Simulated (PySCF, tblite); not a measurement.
# C2H3Br: fragmentation of the cation, part 2 of 4

tblite 0.8.0 and PySCF 2.14.0. Atoms count from 0. The steps go on from the part before.

## 11. Single point (C2H3Br+ (doublet)): wB97X-D3(BJ)/def2-TZVP

Geometry: PBE0-D3(BJ)/def2-SVP, that of another charge or spin state.

The job: settings as JSON, then the geometry in Å.

```
{"job": {"kind": "sp", "xc": "wB97X", "basis": "def2-TZVP", "d3": "d3bj", "grid": 2}, "charge": 1, "multiplicity": 2}
C     -0.736676    -0.174612     0.022793
C      0.500752     0.307303    -0.010960
Br     2.032095    -0.768951    -0.186345
H     -0.950205    -1.243692    -0.048539
H     -1.578417     0.516135     0.125173
H      0.736953     1.371575     0.058211
```

Standard output:

```text
final grid: 51608 points
cycle   1  E = -2651.7566051992  dE = -2.435e-02  |g| = 1.319e-01  |ddm| = 3.351e-01
cycle   2  E = -2651.7597446373  dE = -3.139e-03  |g| = 9.579e-02  |ddm| = 1.459e-01
cycle   3  E = -2651.7634136010  dE = -3.669e-03  |g| = 1.783e-02  |ddm| = 6.159e-02
cycle   4  E = -2651.7635993440  dE = -1.857e-04  |g| = 6.709e-03  |ddm| = 1.467e-02
cycle   5  E = -2651.7636681701  dE = -6.883e-05  |g| = 3.130e-03  |ddm| = 8.432e-03
cycle   6  E = -2651.7637057808  dE = -3.761e-05  |g| = 1.330e-03  |ddm| = 8.357e-03
cycle   7  E = -2651.7637142283  dE = -8.448e-06  |g| = 5.618e-04  |ddm| = 4.895e-03
cycle   8  E = -2651.7637153027  dE = -1.074e-06  |g| = 3.178e-04  |ddm| = 1.621e-03
cycle   9  E = -2651.7637156563  dE = -3.536e-07  |g| = 1.789e-04  |ddm| = 9.133e-04
cycle  10  E = -2651.7637158292  dE = -1.729e-07  |g| = 1.129e-04  |ddm| = 7.733e-04
cycle  11  E = -2651.7637158742  dE = -4.493e-08  |g| = 3.623e-05  |ddm| = 4.499e-04
cycle  12  E = -2651.7637158806  dE = -6.379e-09  |g| = 1.802e-05  |ddm| = 1.758e-04
converged SCF energy = -2651.7637158806
```

Run time: 6.4 s. Hardware: 1 thread of Arm Neoverse V1, shared host.

## 12. Single point (C2H3Br): wB97X-D3(BJ)/def2-TZVP

Geometry: PBE0-D3(BJ)/def2-SVP, that of another charge or spin state.

The job: settings as JSON, then the geometry in Å.

```
{"job": {"kind": "sp", "xc": "wB97X", "basis": "def2-TZVP", "d3": "d3bj", "grid": 2}, "charge": 0, "multiplicity": 1}
C     -0.744684    -0.154541     0.093609
C      0.558605     0.292117    -0.065971
Br     1.873960    -0.805342    -0.614051
H     -1.029888    -1.194324    -0.103418
H     -1.515660     0.550910     0.426810
H      0.853003     1.330482     0.130849
```

Standard output:

```text
coarse grid: 25112 points
cycle   1  E = -2652.0933642196  dE = -7.829e-01  |g| = 3.557e-01  |ddm| = 1.869e+00
cycle   2  E = -2652.1023823464  dE = -9.018e-03  |g| = 2.901e-01  |ddm| = 3.712e-01
cycle   3  E = -2652.1176545144  dE = -1.527e-02  |g| = 5.252e-02  |ddm| = 1.725e-01
cycle   4  E = -2652.1183531743  dE = -6.987e-04  |g| = 1.877e-02  |ddm| = 4.314e-02
cycle   5  E = -2652.1184484040  dE = -9.523e-05  |g| = 3.333e-03  |ddm| = 1.953e-02
cycle   6  E = -2652.1184543286  dE = -5.925e-06  |g| = 1.080e-03  |ddm| = 6.190e-03
final grid: 51608 points
cycle   7  E = -2652.1184512665  dE = -6.042e-07  |g| = 6.011e-04  |ddm| = 2.055e-03
cycle   8  E = -2652.1184513751  dE = -1.086e-07  |g| = 5.454e-04  |ddm| = 8.987e-04
cycle   9  E = -2652.1184514375  dE = -6.242e-08  |g| = 1.008e-04  |ddm| = 3.119e-04
cycle  10  E = -2652.1184514474  dE = -9.905e-09  |g| = 8.363e-05  |ddm| = 2.474e-04
converged SCF energy = -2652.1184514474
```

Wall time 3 s (1 thread of Arm Neoverse V1, shared host).

## 13. Single point (C₂H₃Br+ (doublet), [CH2]C=[Br+]): wB97X-D3(BJ)/def2-TZVP

Geometry: PBE0-D3(BJ)/def2-SVP.

The job: settings as JSON, then the geometry in Å.

```
{"job": {"kind": "sp", "xc": "wB97X", "basis": "def2-TZVP", "d3": "d3bj", "grid": 2}, "charge": 1, "multiplicity": 2}
C     -0.744684    -0.154541     0.093609
C      0.558605     0.292117    -0.065971
Br     1.873960    -0.805342    -0.614051
H     -1.029888    -1.194324    -0.103418
H     -1.515660     0.550910     0.426810
H      0.853003     1.330482     0.130849
```

Standard output:

```text
final grid: 51608 points
cycle   1  E = -2651.7603853502  dE = -2.344e-02  |g| = 1.404e-01  |ddm| = 3.238e-01
cycle   2  E = -2651.7637692141  dE = -3.384e-03  |g| = 1.072e-01  |ddm| = 1.577e-01
cycle   3  E = -2651.7692140808  dE = -5.445e-03  |g| = 1.987e-02  |ddm| = 7.391e-02
cycle   4  E = -2651.7694265948  dE = -2.125e-04  |g| = 6.470e-03  |ddm| = 1.441e-02
cycle   5  E = -2651.7695159158  dE = -8.932e-05  |g| = 3.308e-03  |ddm| = 1.019e-02
cycle   6  E = -2651.7695579750  dE = -4.206e-05  |g| = 1.349e-03  |ddm| = 9.280e-03
cycle   7  E = -2651.7695649671  dE = -6.992e-06  |g| = 7.056e-04  |ddm| = 4.299e-03
cycle   8  E = -2651.7695659875  dE = -1.020e-06  |g| = 3.192e-04  |ddm| = 1.450e-03
cycle   9  E = -2651.7695663301  dE = -3.426e-07  |g| = 1.395e-04  |ddm| = 1.028e-03
cycle  10  E = -2651.7695664066  dE = -7.650e-08  |g| = 7.763e-05  |ddm| = 4.338e-04
cycle  11  E = -2651.7695664323  dE = -2.568e-08  |g| = 3.274e-05  |ddm| = 3.102e-04
cycle  12  E = -2651.7695664362  dE = -3.962e-09  |g| = 1.491e-05  |ddm| = 1.254e-04
converged SCF energy = -2651.7695664362
```

Run time: 6.3 s. Hardware: 1 thread of Arm Neoverse V1, shared host.

## 14. Geometry optimisation with GFN2-xTB

This step treats C₂H₃+, `[CH+]=C`.

The job: settings as JSON, then the geometry in Å.

```
{"job": {"kind": "relax", "xc": "GFN2-xTB", "basis": "xTB"}, "charge": 1, "multiplicity": 1}
C     -0.720400    -0.180700     0.017500
C      0.490000     0.316000    -0.034000
H     -0.932800    -1.251300    -0.045300
H     -1.580900     0.530800     0.104600
H      0.733700     1.367700     0.069500
```

Standard output:

```text
step      E/eV     max force
  0    -140.42174    5.791
  1    -140.56888    7.515
  2    -140.90856    1.826
  3    -141.07416    1.986
  4    -141.31780    2.876
  5    -141.37167    1.041
  6    -141.39250    0.282
  7    -141.39638    0.256
  8    -141.40179    0.379
  9    -141.41160    0.597
 10    -141.42991    0.837
 11    -141.46012    1.173
 12    -141.48474    0.709
 13    -141.49641    0.643
 14    -141.50070    0.242
 15    -141.50318    0.201
 16    -141.50467    0.203
 17    -141.50541    0.134
 18    -141.50613    0.086
 19    -141.50659    0.114
 20    -141.50698    0.114
 21    -141.50718    0.058
 22    -141.50724    0.017
 23    -141.50726    0.014
 24    -141.50727    0.018
 25    -141.50729    0.019
 26    -141.50731    0.010
 27    -141.50731    0.002
```

Step by step:

| step | energy from step 0 (eV) | largest force (eV/Å) |
| --- | --- | --- |
| 0 | 0.0000 | 5.7906 |
| 1 | -0.1471 | 7.5150 |
| 2 | -0.4868 | 1.8257 |
| 3 | -0.6524 | 1.9858 |
| 4 | -0.8961 | 2.8758 |
| 5 | -0.9499 | 1.0413 |
| 6 | -0.9708 | 0.2819 |
| 7 | -0.9746 | 0.2562 |
| 8 | -0.9801 | 0.3788 |
| 9 | -0.9899 | 0.5969 |
| 10 | -1.0082 | 0.8374 |
| 11 | -1.0384 | 1.1733 |
| 12 | -1.0630 | 0.7093 |
| 13 | -1.0747 | 0.6433 |
| 14 | -1.0790 | 0.2422 |
| 15 | -1.0814 | 0.2006 |
| 16 | -1.0829 | 0.2026 |
| 17 | -1.0837 | 0.1336 |
| 18 | -1.0844 | 0.0857 |
| 19 | -1.0848 | 0.1137 |
| 20 | -1.0852 | 0.1137 |
| 21 | -1.0854 | 0.0581 |
| 22 | -1.0855 | 0.0169 |
| 23 | -1.0855 | 0.0139 |
| 24 | -1.0855 | 0.0180 |
| 25 | -1.0856 | 0.0187 |
| 26 | -1.0856 | 0.0105 |
| 27 | -1.0856 | 0.0024 |

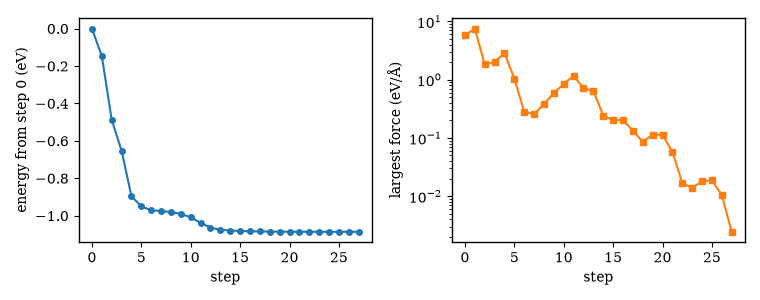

Energy and force, step by step.

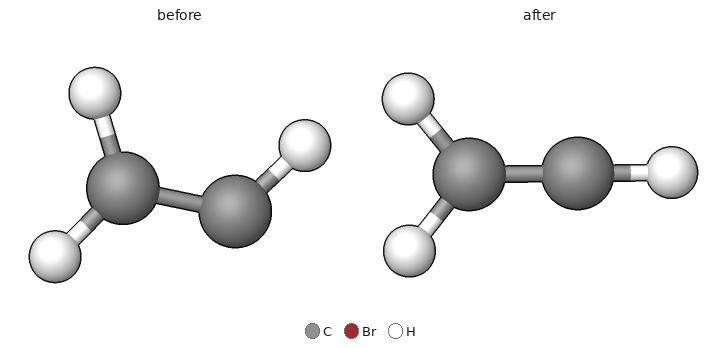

The geometry before (left) and after (right).

Close pairs (by a distance rule), those that changed most:

| bond | before (Å) | after (Å) | change (Å) |
| --- | --- | --- | --- |
| C0–C1 | 1.309 | 1.234 | -0.076 |
| C0–H3 | 1.120 | 1.101 | -0.019 |
| C1–H4 | 1.085 | 1.072 | -0.012 |
| C0–H2 | 1.093 | 1.101 | +0.007 |

The end geometry stands in the next job.

## 15. Infrared spectrum with GFN2-xTB

The job: settings as JSON, then the geometry in Å.

```
{"job": {"kind": "ir", "xc": "GFN2-xTB", "basis": "xTB"}, "charge": 1, "multiplicity": 1}
C     -0.759600    -0.087318     0.022049
C      0.259651     0.607552     0.023409
H     -0.845293    -1.182130    -0.052175
H     -1.810344     0.232597     0.094382
H      1.145237     1.211713     0.024641
```

Standard output:

```text
mode    cm-1     km/mol
  1     442.2    184.19
  2     664.1      1.42
  3     780.7     13.97
  4     871.9    292.03
  5     938.0    290.58
  6    1915.7     65.24
  7    2766.7    351.25
  8    2877.4    325.73
  9    3154.5    126.40
ZPE 86.198  H(298)-E 97.664  G(298)-E 30.725 kJ/mol  S 224.51 J/(mol K)
```

The strongest bands and the atoms that carry them (share of the mass-weighted mode):

| cm⁻¹ | km/mol | atoms |
| --- | --- | --- |
| 442 | 184.2 | H2 36 %, H3 36 %, C0 17 % |
| 781 | 14.0 | H4 69 %, C1 23 % |
| 872 | 292.0 | H4 34 %, H2 27 %, H3 27 %, C0 10 % |
| 938 | 290.6 | H3 48 %, H2 47 % |
| 1916 | 65.2 | C0 42 %, C1 41 % |
| 2767 | 351.2 | H3 46 %, H2 45 % |
| 2877 | 325.7 | H2 45 %, H3 44 % |
| 3154 | 126.4 | H4 84 %, C1 13 % |

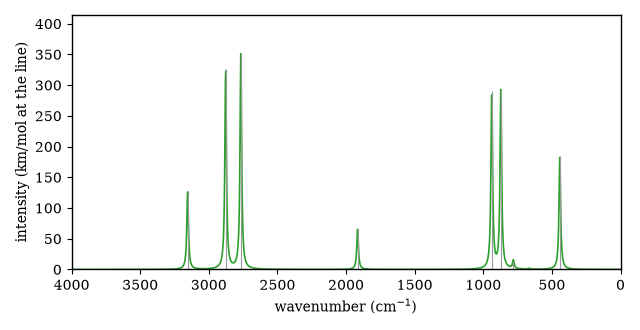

The infrared spectrum from these modes, unscaled. Lines are broadened to a width of 14 cm⁻¹ (Lorentzian).

## 16. Optimising the geometry at PBE0-D3(BJ)/def2-SVP

This step treats C₂H₃+, `[CH+]=C`.

The job: settings as JSON, then the geometry in Å.

```
{"job": {"xc": "PBE0", "basis": "def2-SVP", "d3": "d3bj", "grid": 1, "kind": "geom"}, "charge": 1, "multiplicity": 1}
C     -0.759600    -0.087318     0.022049
C      0.259651     0.607552     0.023409
H     -0.845293    -1.182130    -0.052175
H     -1.810344     0.232597     0.094382
H      1.145237     1.211713     0.024641
```

Standard output:

```text
step   0  E = -77.41751765  max force = 0.035405
step   1  E = -77.42184372  max force = 0.004768
step   2  E = -77.42212949  max force = 0.000982
step   3  E = -77.42213051  max force = 0.000064
optimisation converged
```

Run time: 1.4 s. Hardware: 1 thread of Arm Neoverse V1, shared host.

Step by step:

| step | energy from step 0 (eV) | largest force component (eV/Å) |
| --- | --- | --- |
| 0 | 0.0000 | 1.8206 |
| 1 | -0.1177 | 0.2452 |
| 2 | -0.1255 | 0.0505 |
| 3 | -0.1255 | 0.0033 |

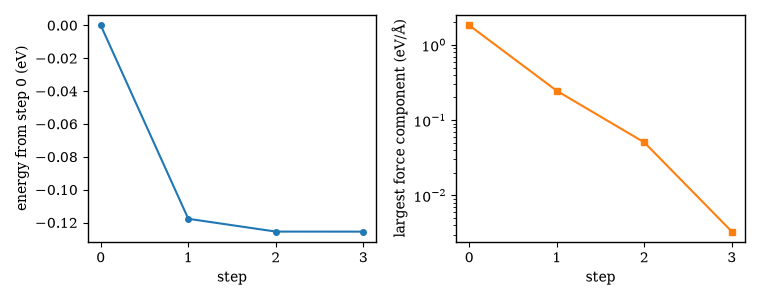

Energy and force, step by step.

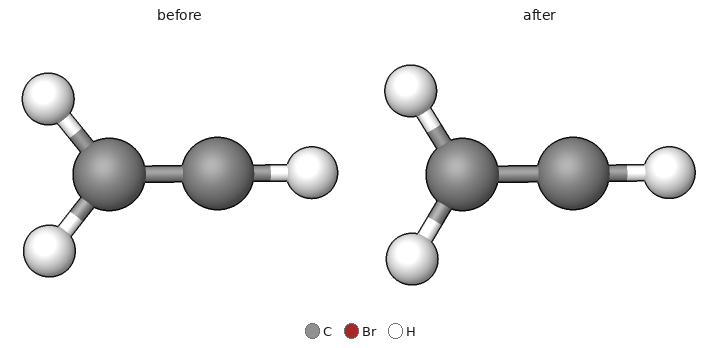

The geometry before (left) and after (right).

Close pairs (by a distance rule), those that changed most:

| bond | before (Å) | after (Å) | change (Å) |
| --- | --- | --- | --- |
| C0–C1 | 1.234 | 1.262 | +0.028 |
| C1–H4 | 1.072 | 1.095 | +0.023 |
| C0–H2 | 1.101 | 1.113 | +0.012 |
| C0–H3 | 1.101 | 1.113 | +0.012 |

The end geometry stands in the next job.

| at the end point | value |
| --- | --- |
| point group (found at 0.08 Å tolerance) | C2v |
| rotational constants (GHz, main isotopes) | 277.5, 32.649, 29.211 |

## 17. Harmonic vibrations (C2H3+): PBE0-D3(BJ)/def2-SVP

The job: settings as JSON, then the geometry in Å.

```
{"job": {"xc": "PBE0", "basis": "def2-SVP", "d3": "d3bj", "grid": 2, "kind": "hessian"}, "charge": 1, "multiplicity": 1}
C     -0.806351    -0.118625     0.022887
C      0.235635     0.592694     0.024289
H     -0.749805    -1.226893    -0.058722
H     -1.818089     0.337445     0.103287
H      1.139758     1.209667     0.025414
```

Standard output:

```text
coarse grid: 4032 points
cycle   1  E = -77.3795724072  dE =  4.037e-01  |g| = 3.014e-01  |ddm| = 2.135e+00
cycle   2  E = -77.3261051401  dE =  5.347e-02  |g| = 5.499e-01  |ddm| = 6.865e-01
cycle   3  E = -77.4085532083  dE = -8.245e-02  |g| = 3.800e-02  |ddm| = 4.169e-01
cycle   4  E = -77.4089586673  dE = -4.055e-04  |g| = 1.059e-02  |ddm| = 5.198e-02
cycle   5  E = -77.4089866798  dE = -2.801e-05  |g| = 3.172e-03  |ddm| = 1.040e-02
cycle   6  E = -77.4089901307  dE = -3.451e-06  |g| = 4.557e-04  |ddm| = 3.258e-03
final grid: 38536 points
cycle   7  E = -77.4221368525  dE = -6.751e-06  |g| = 2.183e-03  |ddm| = 8.662e-03
cycle   8  E = -77.4221374209  dE = -5.684e-07  |g| = 1.764e-03  |ddm| = 3.680e-03
cycle   9  E = -77.4221383296  dE = -9.087e-07  |g| = 8.148e-05  |ddm| = 1.614e-03
cycle  10  E = -77.4221383297  dE = -1.224e-10  |g| = 7.766e-05  |ddm| = 1.259e-04
cycle  11  E = -77.4221383314  dE = -1.679e-09  |g| = 5.390e-06  |ddm| = 6.220e-05
cycle  12  E = -77.4221383314  dE = -7.503e-12  |g| = 2.731e-07  |ddm| = 7.327e-06
converged SCF energy = -77.4221383314

mode    cm-1
  1     235.7
  2     674.1
  3     831.5
  4    1061.6
  5    1128.4
  6    1803.4
  7    3022.9
  8    3092.6
  9    3309.8
ZPE 90.678  H(298)-E 102.570  G(298)-E 34.324 kJ/mol  S 228.90 J/(mol K)
```

Wall time 6.8 s (1 thread of Arm Neoverse V1, shared host); peak memory 0.77 GiB.

Zero-point energy 90.68 kJ/mol (xTB gave 86.20).

## 18. Single point (C2H3+): wB97X-D3(BJ)/def2-TZVP

Geometry: PBE0-D3(BJ)/def2-SVP.

The job: settings as JSON, then the geometry in Å.

```
{"job": {"kind": "sp", "xc": "wB97X", "basis": "def2-TZVP", "d3": "d3bj", "grid": 2}, "charge": 1, "multiplicity": 1}
C     -0.806351    -0.118625     0.022887
C      0.235635     0.592694     0.024289
H     -0.749805    -1.226893    -0.058722
H     -1.818089     0.337445     0.103287
H      1.139758     1.209667     0.025414
```

Standard output:

```text
coarse grid: 4032 points
cycle   1  E = -77.6098073336  dE =  4.404e-01  |g| = 3.432e-01  |ddm| = 1.539e+00
cycle   2  E = -77.6325451138  dE = -2.274e-02  |g| = 2.908e-01  |ddm| = 3.706e-01
cycle   3  E = -77.6518691891  dE = -1.932e-02  |g| = 5.565e-02  |ddm| = 1.761e-01
cycle   4  E = -77.6527644723  dE = -8.953e-04  |g| = 1.939e-02  |ddm| = 5.888e-02
cycle   5  E = -77.6528965773  dE = -1.321e-04  |g| = 4.303e-03  |ddm| = 1.822e-02
cycle   6  E = -77.6529197072  dE = -2.313e-05  |g| = 1.623e-03  |ddm| = 7.819e-03
cycle   7  E = -77.6529226864  dE = -2.979e-06  |g| = 1.950e-04  |ddm| = 2.894e-03
final grid: 38536 points
cycle   8  E = -77.6471489619  dE = -1.178e-05  |g| = 1.036e-03  |ddm| = 1.699e-02
cycle   9  E = -77.6471492150  dE = -2.532e-07  |g| = 3.425e-04  |ddm| = 1.681e-03
cycle  10  E = -77.6471492445  dE = -2.946e-08  |g| = 9.995e-05  |ddm| = 3.541e-04
cycle  11  E = -77.6471492485  dE = -3.976e-09  |g| = 1.817e-05  |ddm| = 1.213e-04
converged SCF energy = -77.6471492485
```

Wall time 0.71 s (1 thread of Arm Neoverse V1, shared host).

## 19. Relaxing the molecule with GFN2-xTB

This step treats HBr+ (doublet), labelled `[BrH+]` (the label fixes atoms and charge, not where charge and spin sit).

The job: settings as JSON, then the geometry in Å.

```
{"job": {"kind": "relax", "xc": "GFN2-xTB", "basis": "xTB"}, "charge": 1, "multiplicity": 2}
Br     2.048300    -0.775100    -0.191600
H      2.083300    -0.919500     1.311100
```

Standard output:

```text
step      E/eV     max force
  0    -108.08702    0.685
  1    -108.09863    0.494
  2    -108.10847    0.146
  3    -108.10917    0.021
  4    -108.10919    0.001
```

Step by step:

| step | energy from step 0 (eV) | largest force (eV/Å) |
| --- | --- | --- |
| 0 | 0.0000 | 0.6854 |
| 1 | -0.0116 | 0.4944 |
| 2 | -0.0215 | 0.1457 |
| 3 | -0.0222 | 0.0211 |
| 4 | -0.0222 | 0.0010 |

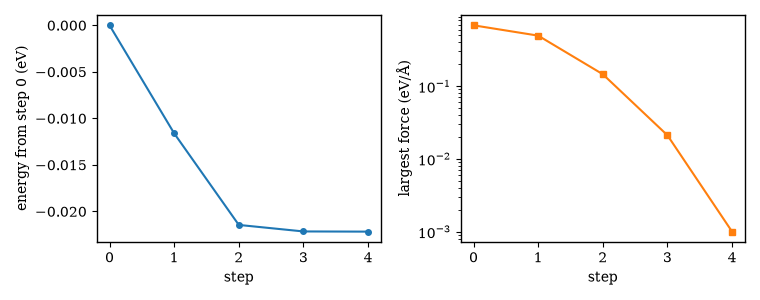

Energy and largest force along the relaxation.

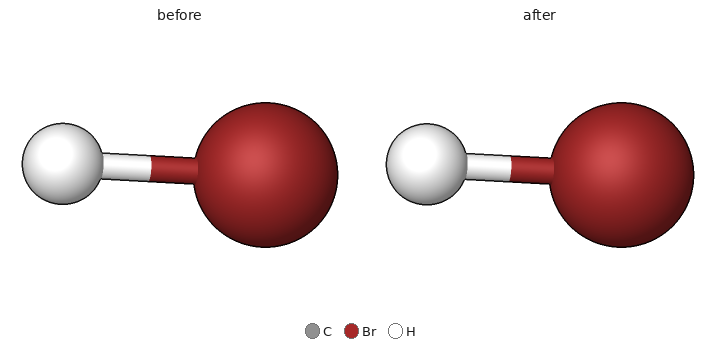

The geometry before (left) and after (right).

The bond:

| bond | before (Å) | after (Å) | change (Å) |
| --- | --- | --- | --- |
| Br0–H1 | 1.510 | 1.450 | -0.060 |

The end geometry stands in the next job.

## 20. Harmonic vibrations with GFN2-xTB

The job: settings as JSON, then the geometry in Å.

```
{"job": {"kind": "ir", "xc": "GFN2-xTB", "basis": "xTB"}, "charge": 1, "multiplicity": 2}
Br     2.049035    -0.777949    -0.161656
H      2.082560    -0.916600     1.281107
```

Standard output:

```text
mode    cm-1     km/mol
  1    1958.4      0.47
ZPE 11.714  H(298)-E 20.392  G(298)-E -42.321 kJ/mol  S 210.34 J/(mol K)
```

The strongest bands and the atoms that carry them (share of the mass-weighted mode):

| cm⁻¹ | km/mol | atoms |
| --- | --- | --- |
| 1958 | 0.5 | H1 99 % |

## 21. Optimising the geometry at PBE0-D3(BJ)/def2-SVP

This step treats HBr+ (doublet), labelled `[BrH+]` (the label fixes atoms and charge, not where charge and spin sit).

The job: settings as JSON, then the geometry in Å.

```
{"job": {"xc": "PBE0", "basis": "def2-SVP", "d3": "d3bj", "grid": 1, "kind": "geom"}, "charge": 1, "multiplicity": 2}
Br     2.049035    -0.777949    -0.161656
H      2.082560    -0.916600     1.281107
```

Standard output:

```text
step   0  E = -2573.71508299  max force = 0.003108
step   1  E = -2573.71509576  max force = 0.001895
step   2  E = -2573.71510373  max force = 0.000033
optimisation converged
```

Run time: 1.4 s. Hardware: 1 thread of Arm Neoverse V1, shared host.

Relaxation path:

| step | energy from step 0 (eV) | largest force component (eV/Å) |
| --- | --- | --- |
| 0 | 0.0000 | 0.1598 |
| 1 | -0.0003 | 0.0974 |
| 2 | -0.0006 | 0.0017 |

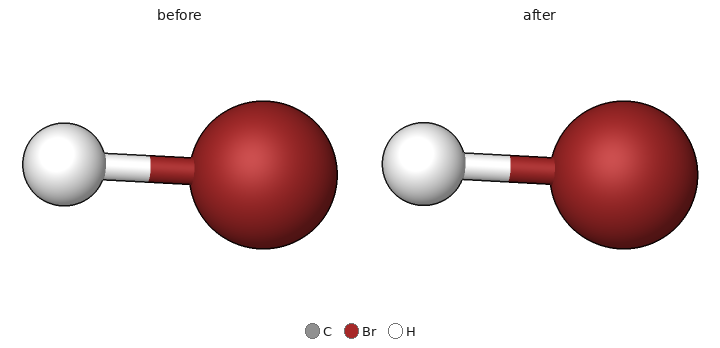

The geometry before (left) and after (right).

The bond:

| bond | before (Å) | after (Å) | change (Å) |
| --- | --- | --- | --- |
| Br0–H1 | 1.450 | 1.457 | +0.007 |

The end geometry stands in the next job.

| at the end point | value |
| --- | --- |
| point group (found at 0.08 Å tolerance) | Cinfv |
| rotational constants (GHz, main isotopes) | 239.3, 239.3 |
| ⟨S²⟩ | 0.753 |

## 22. Harmonic vibrations (HBr+ (doublet), [BrH+]): PBE0-D3(BJ)/def2-SVP

The job: settings as JSON, then the geometry in Å.

```
{"job": {"xc": "PBE0", "basis": "def2-SVP", "d3": "d3bj", "grid": 2, "kind": "hessian"}, "charge": 1, "multiplicity": 2}
Br     2.050217    -0.778331    -0.165292
H      2.081499    -0.916208     1.284737
```

Standard output:

```text
coarse grid: 9808 points
cycle   1  E = -2573.6899962072  dE = -6.695e-01  |g| = 2.131e-01  |ddm| = 1.033e+00
cycle   2  E = -2573.7093130900  dE = -1.932e-02  |g| = 1.588e-01  |ddm| = 5.163e-01
cycle   3  E = -2573.7150277030  dE = -5.715e-03  |g| = 1.365e-02  |ddm| = 1.367e-01
cycle   4  E = -2573.7150961936  dE = -6.849e-05  |g| = 3.019e-03  |ddm| = 1.840e-02
cycle   5  E = -2573.7151023636  dE = -6.170e-06  |g| = 1.258e-03  |ddm| = 4.488e-03
final grid: 18448 points
cycle   6  E = -2573.7150870232  dE = -7.117e-07  |g| = 1.016e-03  |ddm| = 2.613e-03
cycle   7  E = -2573.7150872744  dE = -2.513e-07  |g| = 8.844e-04  |ddm| = 2.026e-03
cycle   8  E = -2573.7150876659  dE = -3.915e-07  |g| = 7.565e-05  |ddm| = 9.022e-04
cycle   9  E = -2573.7150876753  dE = -9.438e-09  |g| = 4.097e-05  |ddm| = 1.703e-04
cycle  10  E = -2573.7150876779  dE = -2.537e-09  |g| = 2.901e-06  |ddm| = 1.178e-04
cycle  11  E = -2573.7150876779  dE = -2.228e-11  |g| = 4.852e-07  |ddm| = 1.027e-05
converged SCF energy = -2573.7150876779

mode    cm-1
  1    2475.5
ZPE 14.807  H(298)-E 23.483  G(298)-E -39.252 kJ/mol  S 210.41 J/(mol K)
```

Run time: 4.1 s. Hardware: 1 thread of Arm Neoverse V1, shared host.

Zero-point energy 14.81 kJ/mol (xTB gave 11.71).

(Continued in part 3 of 4.)
